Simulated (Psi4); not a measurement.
# PbS (SMILES [S][Pb]) at wB97X/def2-TZVPP (core potential)

What is the energy change on altering one bond length of PbS at wB97X/def2-TZVPP (core potential)? 

Program for the calculation: Psi4 1.11.

1 further run of the same task is left out (set aside as unsound or not needed).

**1. Starting point**

PbS: 2 atoms, total charge 0, spin state singlet. SMILES: `[S][Pb]`. Geometry: the measured bond length.

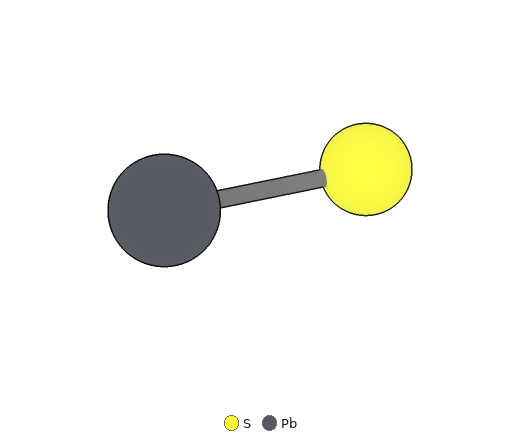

Viewed from a chosen angle; sulfur yellow, lead dark grey.

**2. A single-point energy at wB97X/def2-TZVPP (core potential)**

job.py

```python
import psi4

psi4.set_memory(1600000000)
psi4.set_num_threads(1)
psi4.core.set_output_file('pbs.out', False)

mol = psi4.geometry("""
S      0.000000     0.000000     0.000000
Pb     0.000000     0.000000     2.286863
symmetry c1
no_reorient
no_com
""")

psi4.set_options(dict(puream=True, e_convergence=1e-09, d_convergence=1e-08, scf_type='pk', dft_radial_points=99, dft_spherical_points=590))

e_tot, wfn = psi4.energy('wb97x/def2-TZVPP', return_wfn=True)
psi4.oeprop(wfn, 'MAYER_INDICES', 'WIBERG_LOWDIN_INDICES', 'QUADRUPOLE', title='WB97X')
print(f'total energy {e_tot:.8f} hartree = {e_tot * 27.211386:.5f} eV')
for k, v in sorted(psi4.core.scalar_variables().items()):
    print(f'{k:45s} {v:18.10f}')
```

The run is started by

```console
$ python job.py
```

pbs.out:

```text
[...]
    !!!  WARNING: ECP capability is in beta. Please check occupations closely.  !!!
[...]
  Running in c1 symmetry.
[...]
  Nuclear repulsion =   81.452355543747046
[...]
  Multiplicity = 1
[...]
  Nalpha       = 19
  Nbeta        = 19
[...]
    Number of basis functions: 92
[...]
 WARNING: Atomic UHF is not converging! Try casting from a smaller basis or call Rob at CCMST.
   -------------------------
[...]
   @RKS iter   1:  -590.96603946603193   -1.41185e+00   6.93759e-03 DIIS/ADIIS
[...]
   @RKS iter  13:  -591.14712707772526   -1.60298e-11   7.65955e-09 DIIS
[...]
    Orbital Energies [Eh]
    ---------------------
    Doubly Occupied:
       1A    -88.798386     2A     -7.985662     3A     -5.944032
       4A     -5.942996     5A     -5.942996     6A     -5.635247
       7A     -3.475493     8A     -3.475493     9A     -3.464167
      10A     -0.984749    11A     -0.982768    12A     -0.982768
      13A     -0.974002    14A     -0.974002    15A     -0.775884
      16A     -0.573483    17A     -0.341568    18A     -0.335031
      19A     -0.335031
[...]
  @RKS Final Energy:  -591.14712707772526
   => Energetics <=
    Nuclear Repulsion Energy =             81.4523555437470463
    One-Electron Energy =               -1049.1763212688817930
    Two-Electron Energy =                 407.0028984796103373
    DFT Exchange-Correlation Energy =     -30.4260598322007176
    Empirical Dispersion Energy =           0.0000000000000000
    VV10 Nonlocal Energy =                  0.0000000000000000
    Total Energy =                       -591.1471270777251448
[...]
 Multipole Moments:
 ------------------------------------------------------------------------------------
     Multipole            Electronic (a.u.)      Nuclear  (a.u.)        Total (a.u.)
 ------------------------------------------------------------------------------------
 L = 1.  Multiply by 2.5417464519 to convert [e a0] to [Debye]
 Dipole X            :          0.0000004            0.0000000            0.0000004
 Dipole Y            :         -0.0000005            0.0000000           -0.0000005
 Dipole Z            :        -93.2903408           95.0739846            1.7836439
 Magnitude           :                                                    1.7836439
 L = 2.  Multiply by 1.3450342976 to convert [e a0^2] to [Debye ang]
 Quadrupole XX       :        -29.3340179            0.0000000          -29.3340179
 Quadrupole XY       :         -0.0000001            0.0000000           -0.0000001
[...]
```

The script printed:

```text
total energy -591.14712708 hartree = -16085.93266 eV
CURRENT ENERGY                                   -591.1471270777
CURRENT REFERENCE ENERGY                         -591.1471270777
DD SOLVATION ENERGY                                 0.0000000000
DFT FUNCTIONAL TOTAL ENERGY                      -591.1471270777
DFT TOTAL ENERGY                                 -591.1471270777
DFT VV10 ENERGY                                     0.0000000000
DFT XC ENERGY                                     -30.4260598322
GRID ELECTRONS ALPHA                               18.9999997957
GRID ELECTRONS BETA                                18.9999997957
GRID ELECTRONS TOTAL                               37.9999995915
NUCLEAR REPULSION ENERGY                           81.4523555437
ONE-ELECTRON ENERGY                             -1049.1763212689
PCM POLARIZATION ENERGY                             0.0000000000
PE ENERGY                                           0.0000000000
SCF ITERATION ENERGY                             -591.1471270777
SCF ITERATIONS                                     13.0000000000
SCF TOTAL ENERGY                                 -591.1471270777
TWO-ELECTRON ENERGY                               407.0028984796
XC GRID RADIAL POINTS                              99.0000000000
XC GRID SPHERICAL POINTS                          590.0000000000
XC GRID TOTAL POINTS                           108897.0000000000
```

It took 7.5 s on 1 thread of Intel Xeon 6975P-C (Granite Rapids), shared host; peak memory 0.65 GiB.

**3. The distorted shape**

calc.dat

```
memory 1600 MB

molecule {
  0 1
  S
  Pb 1 2.6299
  symmetry c1
  no_reorient
  no_com
}

set {
  basis                def2-TZVPP
  reference            rks
  puream               true
  e_convergence        1e-09
  d_convergence        1e-08
  scf_type             pk
  dft_radial_points    99
  dft_spherical_points 590
}

E, wfn = energy("wb97x", return_wfn=True)
oeprop(wfn, "MULLIKEN_CHARGES", "LOWDIN_CHARGES", "MAYER_INDICES")
print_variables()
```

The run is started by

```console
$ psi4 -n 1 calc.dat calc.out
```

calc.out:

```text
[...]
    !!!  WARNING: ECP capability is in beta. Please check occupations closely.  !!!
[...]
  Running in c1 symmetry.
[...]
  Nuclear repulsion =   70.827931919784021
[...]
  Multiplicity = 1
[...]
  Nalpha       = 19
  Nbeta        = 19
[...]
    Number of basis functions: 92
[...]
 WARNING: Atomic UHF is not converging! Try casting from a smaller basis or call Rob at CCMST.
   -------------------------
[...]
   @RKS iter   1:  -590.88685854256300   -1.59020e+00   7.08243e-03 DIIS/ADIIS
[...]
   @RKS iter  14:  -591.11026151587055   -1.25056e-12   6.40449e-09 DIIS
[...]
    Orbital Energies [Eh]
    ---------------------
    Doubly Occupied:
       1A    -88.794157     2A     -7.977000     3A     -5.936498
       4A     -5.934242     5A     -5.934242     6A     -5.658399
       7A     -3.498394     8A     -3.498394     9A     -3.486902
      10A     -1.005022    11A     -1.005022    12A     -0.994470
      13A     -0.994470    14A     -0.993981    15A     -0.740782
      16A     -0.595748    17A     -0.329826    18A     -0.305465
      19A     -0.305464
[...]
  @RKS Final Energy:  -591.11026151587055
   => Energetics <=
    Nuclear Repulsion Energy =             70.8279319197840209
    One-Electron Energy =               -1027.7651133146664506
    Two-Electron Energy =                 396.1876492372305734
    DFT Exchange-Correlation Energy =     -30.3607293582188049
    Empirical Dispersion Energy =           0.0000000000000000
    VV10 Nonlocal Energy =                  0.0000000000000000
    Total Energy =                       -591.1102615158706612
[...]
 Multipole Moments:
 ------------------------------------------------------------------------------------
     Multipole            Electronic (a.u.)      Nuclear  (a.u.)        Total (a.u.)
 ------------------------------------------------------------------------------------
 L = 1.  Multiply by 2.5417464519 to convert [e a0] to [Debye]
 Dipole X            :         -0.0000001            0.0000000           -0.0000001
 Dipole Y            :         -0.0000004            0.0000000           -0.0000004
 Dipole Z            :         56.8843130          -54.3529792            2.5313337
 Magnitude           :                                                    2.5313337
[...]
  Mulliken Charges: (a.u.)
   Center  Symbol    Alpha    Beta     Spin     Total
       1     S     8.27115  8.27115  0.00000 -0.54229
       2    PB    10.72885 10.72885  0.00000  0.54229
   Total alpha = 19.00000, Total beta = 19.00000, Total charge = -0.00000
  Lowdin Charges: (a.u.)
   Center  Symbol    Alpha    Beta     Spin     Total
       1     S     8.16296  8.16296  0.00000 -0.32591
       2    PB    10.83704 10.83704  0.00000  0.32591
  Total alpha = 19.00000, Total beta = 19.00000, Total charge = -0.00000
[...]
```

Wall time 7.5 s (1 thread of Intel Xeon 6975P-C (Granite Rapids), shared host); peak memory 0.64 GiB.

**4. Outcome**

At wB97X/def2-TZVPP (core potential):

| quantity | value |
| --- | --- |
| first shape: total energy | -591.14713 Eh |
| first shape: dipole moment | 4.53 D |
| first shape: HOMO energy | -9.12 eV |
| first shape: LUMO energy | -0.70 eV |
| first shape: HOMO–LUMO gap | 8.41 eV |
| distorted shape: total energy | -591.11026 Eh |
| distorted shape: dipole moment | 6.43 D |
| distorted shape: HOMO energy | -8.31 eV |
| distorted shape: LUMO energy | -1.37 eV |
| distorted shape: HOMO–LUMO gap | 6.94 eV |
| energy change with the S1–Pb2 bond stretched from 2.287 to 2.630 Å | 1.003 eV |

With the S1–Pb2 bond stretched from 2.287 to 2.630 Å the energy rises by 1.00 eV (97 kJ/mol). The first shape isn't relaxed at this level, so the change isn't measured from a minimum.
